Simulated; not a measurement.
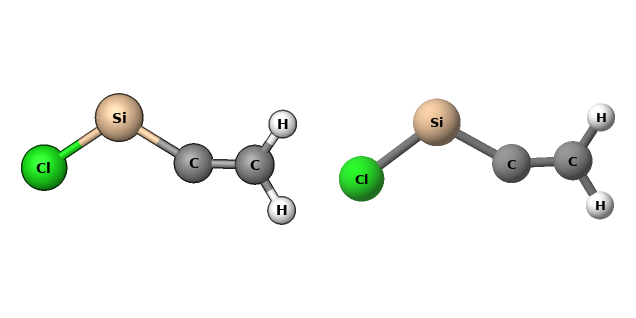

Two views of one molecule.

The species has charge +1 and is a spin singlet. Computed geometry: PBE-D4/def2-SVP optimisation. No frequency run is at hand to confirm it as a minimum.

What is the molecular formula?

Answer. C₂H₂ClSi⁺, 6 atoms: 2 carbon, 2 hydrogen, 1 chlorine and 1 silicon.

How many bonds of each kind are drawn?

Answer. 2 C–H, 1 C–C, 1 C–Si, 1 Cl–Si. Sticks follow a distance rule.

Give the symmetry (Schoenflies symbol).

Answer. Cs.

How many atoms are distinct by symmetry?

Answer. 6: 1 C, 1 C, 1 Si, 1 Cl, 1 H, 1 H.

Timing: the run behind this (6 atoms in its input) needed 4.6 s on 2 threads of Intel Xeon 6975P-C. The host was shared, so the time is rough. The program was a development build.
